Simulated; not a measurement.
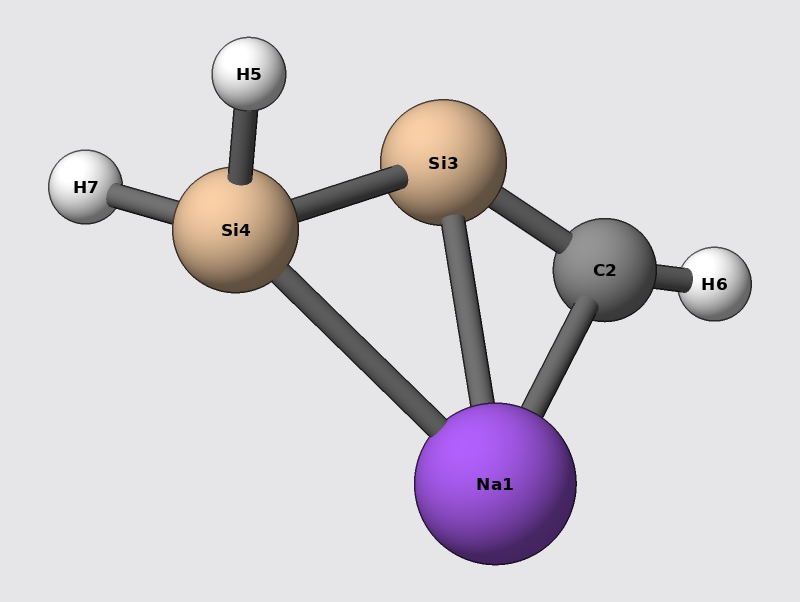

The questions are on Mulliken charges. The computed structure is the end point of a PBE0-D4/def2-TZVP optimisation. No frequency run is at hand to confirm it as a minimum. Method: RKS PBE0-D4/def2-TZVP.

> Which atom carries the highest charge (most positive or least negative)?

Na1 (0.63 e).

> And the lowest?

C2 (−0.56 e).

Give the Mulliken charges atom by atom.

```
atom  value (e)
 Na1       0.63
  C2      −0.56
 Si3       0.08
 Si4      −0.28
  H5      −0.01
  H6       0.15
  H7      −0.01
```

Mulliken values depend strongly on the basis set and can even reverse the polarity of a bond.

Time and hardware: the PBE0-D4/def2-TZVP run behind this (7 atoms in its input) took 35 s (wall time) on 2 threads of Arm Neoverse V1. The host was shared with other jobs. The program was a development build.
